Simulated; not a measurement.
# Geometry relaxation, with input and output: InH4ClO3

System: InH4ClO3.
Method: RKS CAM-B3LYP-D4/def2-SVP.

The input holds or restrains some coordinates. It belongs to a series of runs on one base structure; here: pulled along the bonds that form and break, towards end B. Figures and captions count atoms from 1; the log counts them from 0 in places.

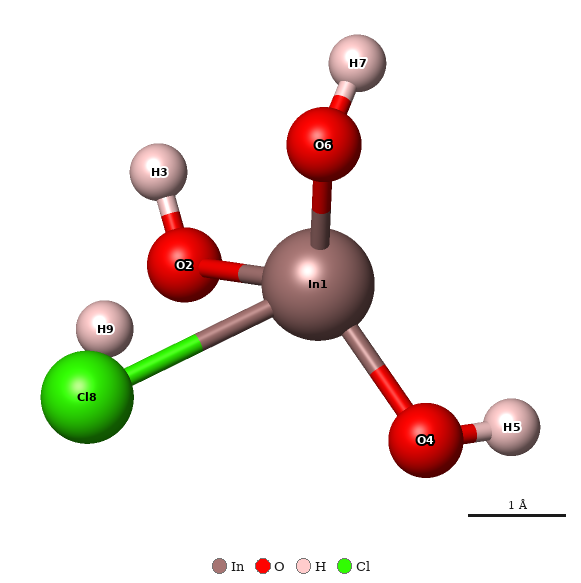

**Figure 1.** The structure as given in the input (ball-and-stick view, seen at a tilt; atoms are numbered from 1 in the order of the input). Sticks mark near contacts. Bond lengths as drawn: Cl–In 2.74 Å, H–O 1.01 Å and In–O 1.99 to 2.34 Å.

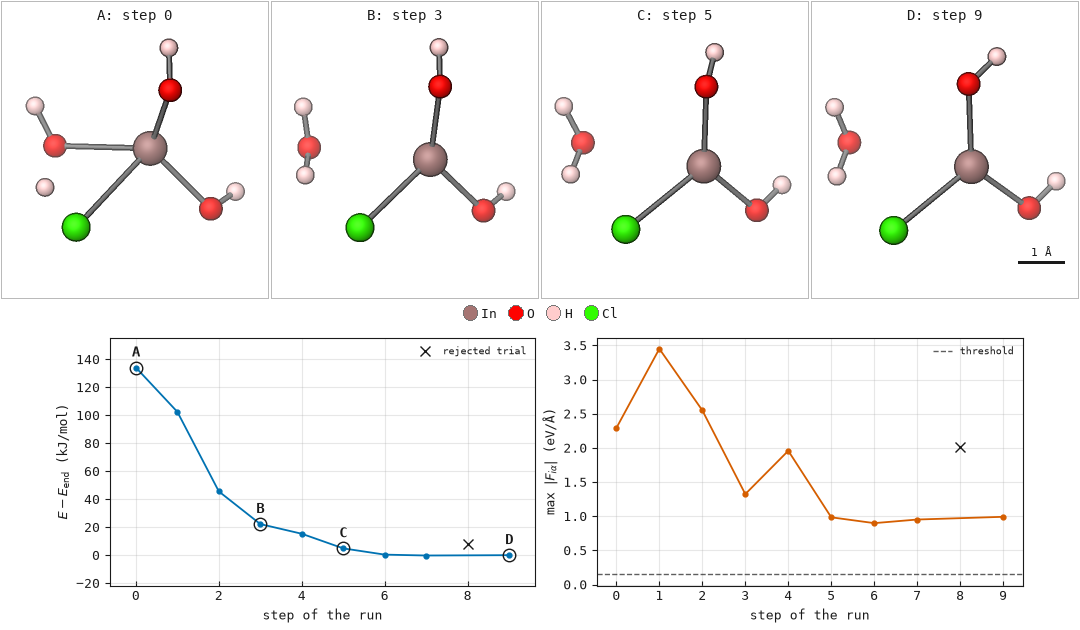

**Figure 2.** Frames of the restrained relaxation (ball-and-stick view, seen at a tilt) above the curves, on which the letters mark them (the first geometry is step 0 here and step 1 in the log).

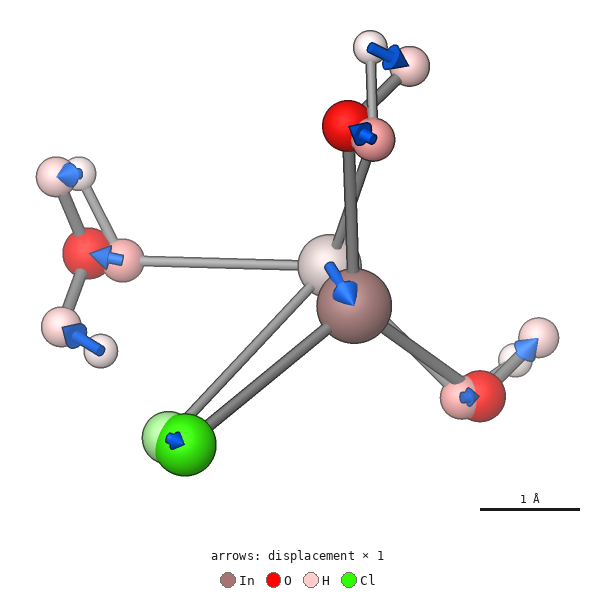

**Figure 3.** Start (faint) and end (solid) with the displacements as blue arrows, at true length (ball-and-stick view, seen at a tilt). The two geometries are laid on each other by the best rigid fit. After 9 geometry steps the energy has fallen by 134.1 kJ/mol. Largest force component: 2.3 eV/Å at the start, 0.99 eV/Å at the end. The line search rejected the trial step at point 8 (counted from 0) and went back. In1 moves most after the best rigid fit: 0.70 Å. By element the largest moves are In 0.70 Å, H 0.65 Å, O 0.36 Å, Cl 0.21 Å. Among the contacts that change: In1–O2 2.340 → 3.172 Å, O2–H9 1.370 → 0.988 Å, In1–Cl8 2.740 → 2.413 Å, O2–H3 1.010 → 0.969 Å. New bonds form: O2–H9 (1.37 → 0.99 Å). Bonds break: In1–O2 (2.34 → 3.17 Å). Among the angles that change: O4–In1–Cl8 96.8° → 114.8°, O4–In1–O6 120.0° → 132.6°, O6–In1–Cl8 101.3° → 112.3°. (Atoms are counted from 1 in the order of the input.)

The input that produced these results follows, with the program's output.

The input
```yaml
crystal:
  periodic: [false, false, false]
  atoms:
    - { symbol: In, position_ang: [0.0, 0.0, 0.0] }
    - { symbol: O, position_ang: [0.0, 0.0, 2.34] }
    - { symbol: H, position_ang: [-0.9095, -0.2814, 2.6771] }
    - { symbol: O, position_ang: [1.7233, 0.0, -0.995] }
    - { symbol: H, position_ang: [2.0232, -0.9519, -1.1499] }
    - { symbol: O, position_ang: [-1.7233, 0.0, -0.995] }
    - { symbol: H, position_ang: [-2.233, -0.8467, -0.7865] }
    - { symbol: Cl, position_ang: [0.1228, 2.5973, 0.864] }
    - { symbol: H, position_ang: [0.0636, 1.3456, 2.092] }
basis:
  gaussian: { orbitals: def2-SVP }
hamiltonian:
  xc: cam_b3lyp
  dispersion: d4
relax:
  f_tol: 0.15
  max_steps: 25
  restrain:
    - { distance: [0, 7], at: 2.44, k: 30.0 }
    - { distance: [8, 1], at: 1.01, k: 30.0 }
    - { distance: [0, 1], at: 3.19, k: 30.0 }
    - { distance: [8, 7], at: 2.57, k: 30.0 }
```

Launch command:
```bash
dft run input.yaml --threads 4 --pin off --max-ram 5120MiB --backend cpu --events-out ev --progress --plain --runs-dir out
```

Log
```
The last accepted step is kept in [file] (removed where the run ends without a failure and the disk answers)
Engine: dft, aarch64-unknown-linux-gnu
Functional definition: CAM-B3LYP
  parameter alpha = 0.19
  parameter beta = 0.46
  parameter omega = 0.33/bohr
  parameter ac = 0.81
  exchange = (1 - alpha - beta)*b88_x + beta*b88_x_sr(omega) + alpha*exact_x + beta*exact_x_lr(omega)
  correlation = (1 - ac)*vwn5_c + ac*lyp_c
1177 factors; integrals over basis functions are off by at most 2.7e-4 eV
339 factors; integrals over basis functions are off by at most 9.0e-7 eV
mean field evaluation 1: about -23879.9019 eV, gradient 8.1e1 eV
mean field evaluation 2: about -23861.0235 eV, gradient 1.3e2 eV
mean field evaluation 4: about -23892.0638 eV, gradient 6.1e0 eV
mean field evaluation 8: about -23892.1548 eV, gradient 7.5e-2 eV
mean field evaluation 16: about -23892.1548 eV, gradient 8.0e-5 eV
mean field -23892.15481064 eV, -878.0204946068 hartree, gradient 8.0e-5 eV, S^2 0.000000; 0 other end points of the search recorded, 0 dependent functions left out
the calculation of the forces begins
reference -23892.15495139 eV, -878.0204997793 hartree; 33, 33 occupied and 73, 73 virtual orbitals, 1177 factors
relax step   1: F+E_penalty+E_count = -23892.31640717 eV  Δ(F+E_penalty+E_count) = +0.000e0 eV  max|allowed force component| = 2.291e0 eV/Å  E_restraint = 24.10440618 eV  max|allowed force component, restraints' pulls added| = 2.972e1 eV/Å  Δτ_max = 0.0000 Å  (29 SCF iters, accepted)
  distance In 0 - Cl 7 = 2.7400 Å
  distance H 8 - O 1 = 1.3697 Å
  distance In 0 - O 1 = 2.3400 Å
  distance H 8 - Cl 7 = 1.7545 Å
these checks for a lower state are left out or cut short: starts, cluster_reference, orbital_swaps, neighbouring_geometries, increment
1177 factors; integrals over basis functions are off by at most 7.3e-4 eV
339 factors; integrals over basis functions are off by at most 1.0e-6 eV
mean field -23892.48622859 eV, -878.0326739917 hartree, gradient 7.1e-6 eV, S^2 0.000000; 0 other end points of the search recorded, 0 dependent functions left out
[... from here on the field's lines of each further geometry are left out, up to the last ...]
relax step   2: F+E_penalty+E_count = -23892.64467402 eV  Δ(F+E_penalty+E_count) = -3.283e-1 eV  max|allowed force component| = 3.451e0 eV/Å  E_restraint = 9.93514083 eV  max|allowed force component, restraints' pulls added| = 1.919e1 eV/Å  Δτ_max = 0.1949 Å  (40 SCF iters, accepted)
relax step   3: F+E_penalty+E_count = -23893.23410501 eV  Δ(F+E_penalty+E_count) = -5.894e-1 eV  max|allowed force component| = 2.550e0 eV/Å  E_restraint = 2.55149908 eV  max|allowed force component, restraints' pulls added| = 8.268e0 eV/Å  Δτ_max = 0.1949 Å  (34 SCF iters, accepted)
relax step   4: F+E_penalty+E_count = -23893.47601379 eV  Δ(F+E_penalty+E_count) = -2.419e-1 eV  max|allowed force component| = 1.324e0 eV/Å  E_restraint = 0.16582290 eV  max|allowed force component, restraints' pulls added| = 2.836e0 eV/Å  Δτ_max = 0.1943 Å  (34 SCF iters, accepted)
relax step   5: F+E_penalty+E_count = -23893.54786207 eV  Δ(F+E_penalty+E_count) = -7.185e-2 eV  max|allowed force component| = 1.958e0 eV/Å  E_restraint = 0.00760913 eV  max|allowed force component, restraints' pulls added| = 1.969e0 eV/Å  Δτ_max = 0.1946 Å  (39 SCF iters, accepted)
relax step   6: F+E_penalty+E_count = -23893.65609392 eV  Δ(F+E_penalty+E_count) = -1.082e-1 eV  max|allowed force component| = 9.843e-1 eV/Å  E_restraint = 0.01561050 eV  max|allowed force component, restraints' pulls added| = 7.429e-1 eV/Å  Δτ_max = 0.2000 Å  (32 SCF iters, accepted)
relax step   7: F+E_penalty+E_count = -23893.70242366 eV  Δ(F+E_penalty+E_count) = -4.633e-2 eV  max|allowed force component| = 8.990e-1 eV/Å  E_restraint = 0.02691178 eV  max|allowed force component, restraints' pulls added| = 2.786e-1 eV/Å  Δτ_max = 0.2000 Å  (32 SCF iters, accepted)
relax step   8: F+E_penalty+E_count = -23893.70897757 eV  Δ(F+E_penalty+E_count) = -6.554e-3 eV  max|allowed force component| = 9.517e-1 eV/Å  E_restraint = 0.02610522 eV  max|allowed force component, restraints' pulls added| = 2.540e-2 eV/Å  Δτ_max = 0.0798 Å  (32 SCF iters, accepted)
relax step   9: F+E_penalty+E_count = -23893.62459356 eV  Δ(F+E_penalty+E_count) = +8.438e-2 eV  max|allowed force component| = 2.020e0 eV/Å  E_restraint = 0.02485165 eV  max|allowed force component, restraints' pulls added| = 2.020e0 eV/Å  Δτ_max = 0.1795 Å  (37 SCF iters, rejected (line search))
the calculation of the forces begins
reference -23893.55156127 eV, -878.0718242457 hartree; 33, 33 occupied and 73, 73 virtual orbitals, 1177 factors
relax step  10: F+E_penalty+E_count = -23893.70646412 eV  Δ(F+E_penalty+E_count) = +2.513e-3 eV  max|allowed force component| = 9.916e-1 eV/Å  E_restraint = 0.02352051 eV  max|allowed force component, restraints' pulls added| = 1.277e-1 eV/Å  Δτ_max = 0.0725 Å  (30 SCF iters, accepted)
  distance In 0 - Cl 7 = 2.4127 Å
  distance H 8 - O 1 = 0.9880 Å
  distance In 0 - O 1 = 3.1716 Å
  distance H 8 - Cl 7 = 2.5720 Å
1177 factors; integrals over basis functions are off by at most 1.2e-3 eV
339 factors; integrals over basis functions are off by at most 1.2e-6 eV
mean field evaluation 96: about -23893.5514 eV, gradient 1.8e-3 eV
mean field -23893.55142273 eV, -878.0718191546 hartree, gradient 2.1e-5 eV, S^2 0.000000; 1 other end points of the search recorded, 0 dependent functions left out
the calculation of the forces begins
reference -23893.55156127 eV, -878.0718242457 hartree; 33, 33 occupied and 73, 73 virtual orbitals, 1177 factors
Total energy: -23893.70660265 eV, -878.0775219115 hartree
Atom 0 at     0.076092     0.520475    -0.455226 Å, force    -0.006401     0.660864     0.991558 eV/Å
Atom 1 at    -0.124003     0.046975     2.674450 Å, force     0.057505     0.856121    -0.526170 eV/Å
Atom 2 at    -1.084195    -0.023346     2.784827 Å, force     0.095409     0.007829    -0.016461 eV/Å
Atom 3 at     1.815866    -0.133925    -1.121029 Å, force    -0.001619    -0.107006    -0.044911 eV/Å
Atom 4 at     1.796749    -1.046726    -1.442403 Å, force    -0.000624     0.104602     0.037649 eV/Å
Atom 5 at    -1.775357    -0.142518    -0.671168 Å, force     0.006095    -0.126616    -0.037122 eV/Å
Atom 6 at    -1.828969    -1.034843    -1.042492 Å, force    -0.005336     0.111571     0.029184 eV/Å
Atom 7 at     0.160356     2.654218     0.667857 Å, force    -0.024525    -0.690234    -0.410313 eV/Å
Atom 8 at     0.030561     1.022590     2.651884 Å, force    -0.120504    -0.817132    -0.023413 eV/Å
Dipole moment:    -0.290033    -0.625572    -0.219773 e Å
```

Trajectory as extended XYZ (Å, eV, eV/Å), 10 frames, from step=1 to step=10
```
9
Properties=species:S:1:pos:R:3:forces:R:3 step=1 energy=-23892.31641
In    0.0000    0.0000    0.0000    0.2805   1.8594   0.8979
O     0.0000    0.0000    2.3400   -1.2907   1.7010  -1.4738
H    -0.9095   -0.2814    2.6771    1.5618   0.8073  -0.5198
O     1.7233    0.0000   -0.9950    0.4649  -2.2912   0.0732
H     2.0232   -0.9519   -1.1499   -0.4046   1.8364   0.1979
O    -1.7233    0.0000   -0.9950   -0.9771  -2.1132   0.8189
H    -2.2330   -0.8467   -0.7865    0.7591   1.6566  -0.5231
Cl    0.1228    2.5973    0.8640   -0.0983  -1.7888   0.7695
H     0.0636    1.3456    2.0920   -0.2957  -1.6675  -0.2407
9
Properties=species:S:1:pos:R:3:forces:R:3 step=2 energy=-23892.64467
In    0.0053    0.0950   -0.1333    0.1711   2.5449   1.4764
O     0.0064    0.0458    2.4963   -0.2513   2.7769  -2.2615
H    -0.9114   -0.2769    2.6795    0.7835   0.9969  -0.0353
O     1.7368   -0.0104   -1.0017    1.0479  -1.6063  -0.2271
H     2.0219   -0.9450   -1.1491   -0.1174   1.0196   0.0503
O    -1.7380   -0.0096   -0.9983   -1.2129  -1.4598   0.3528
H    -2.2302   -0.8404   -0.7882    0.3607   0.9255  -0.3427
Cl    0.1235    2.6151    0.7335   -0.1386  -1.7467   0.0478
H     0.0529    1.1894    2.2080   -0.6430  -3.4509   0.9393
9
Properties=species:S:1:pos:R:3:forces:R:3 step=3 energy=-23893.23410
In    0.0095    0.2079   -0.2520    0.0323   2.5496   1.3826
O     0.0120    0.0778    2.6146   -0.1612   0.3170  -1.3556
H    -0.9079   -0.2597    2.6839    0.5898   0.9034   0.0766
O     1.7587   -0.0238   -1.0075    1.1617  -0.7100  -0.2606
H     2.0239   -0.9424   -1.1501    0.1159   0.0639  -0.0751
O    -1.7580   -0.0212   -0.9990   -1.0112  -0.5875  -0.0074
H    -2.2302   -0.8382   -0.7901   -0.0290   0.0563  -0.0885
Cl    0.1226    2.6154    0.6068   -0.1580  -1.5128  -0.1954
H     0.0364    1.0471    2.3402   -0.5403  -1.0799   0.5235
9
Properties=species:S:1:pos:R:3:forces:R:3 step=4 energy=-23893.47601
In    0.0131    0.3528   -0.3813    0.0738   1.3240   0.6532
O     0.0127    0.0588    2.7120   -0.0527  -1.1051  -0.6636
H    -0.9112   -0.2428    2.7052    0.2193   0.4695   0.1455
O     1.8135   -0.0424   -1.0182    0.3347  -0.0102   0.0278
H     2.0352   -0.9642   -1.1574    0.0678  -0.3719  -0.0897
O    -1.8033   -0.0314   -1.0058   -0.2197   0.0811  -0.0010
H    -2.2354   -0.8580   -0.7862   -0.0398  -0.3443   0.0745
Cl    0.1168    2.6071    0.5188   -0.1268  -0.8157  -0.0972
H     0.0257    0.9831    2.4595   -0.2567   0.7728  -0.0497
9
Properties=species:S:1:pos:R:3:forces:R:3 step=5 energy=-23893.54786
In    0.0339    0.4737   -0.5324   -0.0185   0.6217   0.9364
O     0.0032   -0.0058    2.6060   -1.9579   1.0243  -0.1401
H    -0.9612   -0.1755    2.8550    1.8375   0.2824  -0.4330
O     1.8563   -0.0811   -1.0524   -0.0527   0.0958   0.0421
H     2.0141   -1.0238   -1.1758   -0.1187  -0.0910  -0.0333
O    -1.8189   -0.0402   -1.0102    0.0050   0.0344   0.0300
H    -2.1664   -0.9104   -0.7753    0.2501   0.0126   0.0002
Cl    0.0810    2.6332    0.5744   -0.0409  -0.7469  -0.3823
H     0.0252    0.9929    2.5573    0.0962  -1.2333  -0.0199
9
Properties=species:S:1:pos:R:3:forces:R:3 step=6 energy=-23893.65609
In    0.0651    0.5114   -0.5132   -0.0552   0.7231   0.9843
O    -0.0769    0.0029    2.6160   -0.6787   0.9552  -0.4053
H    -1.0182   -0.1252    2.8631    0.6871   0.0682  -0.1779
O     1.8525   -0.1024   -1.0685    0.0491  -0.1475  -0.0172
H     1.8969   -1.0369   -1.3145   -0.0229   0.0827  -0.0117
O    -1.7918   -0.0437   -0.9030   -0.1065  -0.2812   0.0732
H    -1.9845   -0.9895   -0.8007    0.1398   0.2427  -0.0734
Cl    0.1238    2.6557    0.6052   -0.0206  -0.7102  -0.3775
H     0.0001    0.9905    2.5624    0.0080  -0.9331   0.0055
9
Properties=species:S:1:pos:R:3:forces:R:3 step=7 energy=-23893.70242
In    0.0590    0.5268   -0.4683   -0.0408   0.5766   0.8990
O    -0.1293    0.0051    2.6537    0.3198   0.7525  -0.6579
H    -1.0715   -0.0085    2.8598   -0.1173   0.0176   0.0043
O     1.8313   -0.1262   -1.0448   -0.0242   0.0554   0.0264
H     1.8239   -1.0153   -1.4182   -0.0091  -0.0643  -0.0304
O    -1.7929   -0.0987   -0.7840    0.0050  -0.2573  -0.0143
H    -1.8732   -1.0514   -0.9549    0.0614   0.2786   0.0228
Cl    0.1450    2.6663    0.6407   -0.0297  -0.7117  -0.3542
H     0.0748    0.9648    2.5629   -0.1651  -0.6472   0.1044
9
Properties=species:S:1:pos:R:3:forces:R:3 step=8 energy=-23893.70898
In    0.0630    0.5211   -0.4534   -0.0006   0.6416   0.9517
O    -0.1223    0.0242    2.6717    0.1832   0.7900  -0.6270
H    -1.0784   -0.0089    2.8123   -0.0094   0.0046  -0.0050
O     1.8217   -0.1372   -1.0594    0.0107   0.0043  -0.0190
H     1.8044   -1.0244   -1.4396   -0.0059  -0.0154   0.0006
O    -1.7871   -0.1271   -0.7097   -0.0078  -0.0133   0.0085
H    -1.8456   -1.0394   -1.0209    0.0027   0.0030  -0.0153
Cl    0.1479    2.6650    0.6495   -0.0295  -0.7213  -0.3691
H     0.0634    0.9897    2.5963   -0.1434  -0.6934   0.0746
9
Properties=species:S:1:pos:R:3:forces:R:3 step=9 energy=-23893.62459 accepted=F
In    0.0814    0.5133   -0.4173    0.0762   0.7156   0.9684
O    -0.1161    0.0578    2.7149   -0.5141   0.7712  -0.6494
H    -1.0932   -0.0229    2.7349    0.6361   0.0402   0.0029
O     1.8018   -0.1432   -1.1308   -0.0126  -0.1234  -0.0732
H     1.7733   -1.0558   -1.4544    0.0029   0.1363   0.0728
O    -1.7668   -0.1851   -0.5411   -0.0491  -2.0197  -1.5339
H    -1.7966   -1.0049   -1.1539   -0.0313   1.9352   1.4912
Cl    0.1612    2.6718    0.6575   -0.0120  -0.7256  -0.3574
H     0.0221    1.0318    2.6368   -0.0961  -0.7298   0.0786
9
Properties=species:S:1:pos:R:3:forces:R:3 step=10 energy=-23893.70646
In    0.0761    0.5205   -0.4552   -0.0064   0.6609   0.9916
O    -0.1240    0.0470    2.6745    0.0575   0.8561  -0.5262
H    -1.0842   -0.0233    2.7848    0.0954   0.0078  -0.0165
O     1.8159   -0.1339   -1.1210   -0.0016  -0.1070  -0.0449
H     1.7967   -1.0467   -1.4424   -0.0006   0.1046   0.0376
O    -1.7754   -0.1425   -0.6712    0.0061  -0.1266  -0.0371
H    -1.8290   -1.0348   -1.0425   -0.0053   0.1116   0.0292
Cl    0.1604    2.6542    0.6679   -0.0245  -0.6902  -0.4103
H     0.0306    1.0226    2.6519   -0.1205  -0.8171  -0.0234
```

Results in brief

- outcome: converged under the restraints of the input
- total energy: −23893.7066 eV
- mean-field energy: −23893.5516 eV
- largest force (length of the vector) at the end, held atoms and coordinates included: 1.192 eV/Å
- hardware: 4 threads of Arm Neoverse V2, 24 GiB of memory available, shared host
- wall time: 18 s (CPU time 64 s)
- peak memory: 0.3 GiB
